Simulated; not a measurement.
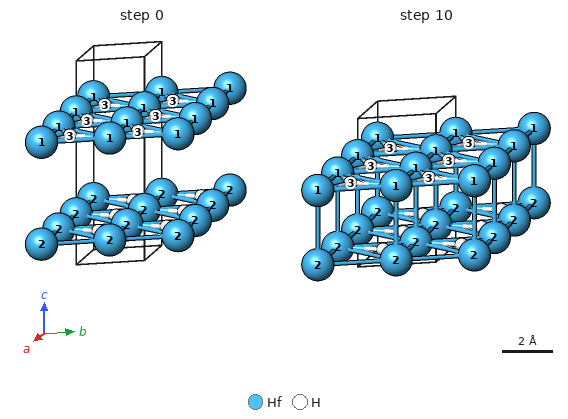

The structure of a crystal of HfH (a generated structure, set up in P6_3/mmc) (coarse preliminary run) before (left) and after (right) a relaxation, at one scale.

A ball-and-stick model of the cell of the calculation, repeated 3 × 2 × 1 with one cell outlined, seen slightly off an axis.

Level of theory: DFT PBE, scalar-relativistic, plane waves, PAW.

The input:
```yaml
crystal:
  lattice:
    - [2.87727226, 0.0, 0.0]
    - [-1.43863613, 2.49179087, 0.0]
    - [0.0, 0.0, 8.47585771]
  atoms:
    - { symbol: Hf, position: [0.0, 0.0, 0.75] }
    - { symbol: Hf, position: [0.0, 0.0, 0.25] }
    - { symbol: H, position: [0.66666667, 0.33333333, 0.75] }
    - { symbol: H, position: [0.33333333, 0.66666667, 0.25] }
basis:
  ecutwfc: 420
kpoints:
  mp_grid: { grid: [6, 6, 2] }
hamiltonian:
  xc: pbe
scf:
  occupations: { method: gaussian, width: 0.1 }
  lower_state_search: "off"
output:
  forces: true
  stress: true
  eigenvalues: true
relax:
  adjacent_minimum: "off"
  f_tol: 0.04
  max_steps: 70
  cell: { stress_tol: 0.4 }
```

Launched with:
```bash
dft run input.yaml --threads 1 --pin off --max-ram 2560MiB --backend cpu --events-out ev --progress --plain --runs-dir out
```

### Summarise the run.

The atoms keep their places relative to the cell (all moves are under 0.005 Å). The volume changes by −4.1 %, with a = b 2.877 → 3.301 Å (+14.7 %), c 8.476 → 6.174 Å (−27.2 %). Near-neighbour distances that change, for instance: Hf1–Hf2 4.238 → 3.087 Å, Hf1–Hf1 2.877 → 3.301 Å, Hf1–H3 1.661 → 1.906 Å. New near contacts form: Hf1–Hf2 (4.24 → 3.09 Å). The space group stays P6_3/mmc (No. 194). After 8 accepted moves (10 points after the start) the energy has fallen by 1161 meV per atom. All forces vanish by symmetry, so only the cell relaxes. Pressure: 32.99 GPa at the start and −0.01 GPa at the end. At 2 points the geometry stayed and the basis and grid were re-selected for the new cell (energy shift of 4.1 meV per atom at most each time). The run took 24 s on 1 thread of Arm Neoverse V1, on a shared host, peak memory 0.32 GiB.

Limits of the set-up: the k-point mesh may be coarse for a cell with partly filled bands.
